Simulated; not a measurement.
# Layer-resolved density of states of Ni(110)

The density of states of Ni(110), projected onto the atoms of each layer (PBEsol, 12 × 16 k-points in the plane). Symbols along the top name the layers, the dashed line is the Fermi level. The brightest or darkest 1 % of values share one colour.

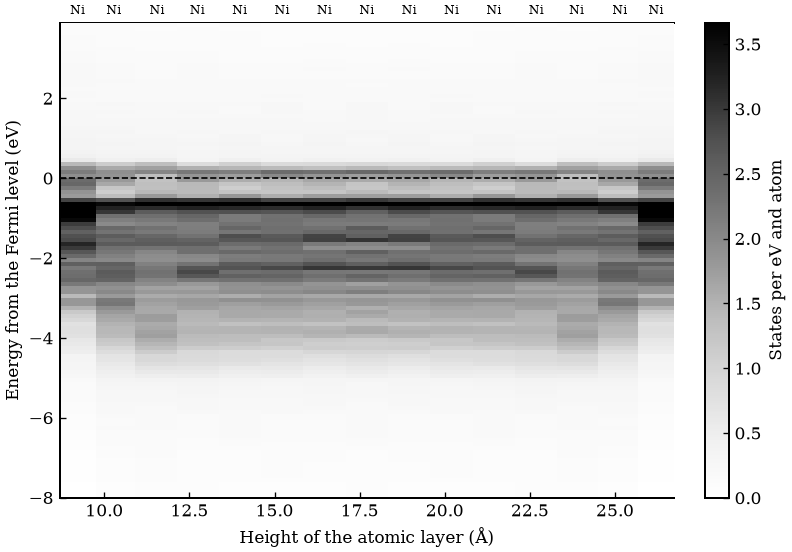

Within 1 eV of the Fermi level the lowest layer holds 1.97 states per eV and atom, the topmost 1.97 and the middle one 1.52. Of the filled states down to −8 eV, those at the surface spread less (root-mean-square width 1.31 eV) than those in the middle (1.51 eV), as atoms with fewer neighbours have narrower bands. Only some of the empty bands were computed, so the map stops below the last of them and may lack states near its top.

Measured cost: 28 min on 4 threads of Arm Neoverse V1, shared host (SCF, bands and DOS, PBEsol, spin-polarised, Ni, 15 atoms, k-mesh 12×16×1, cutoff 420 eV).
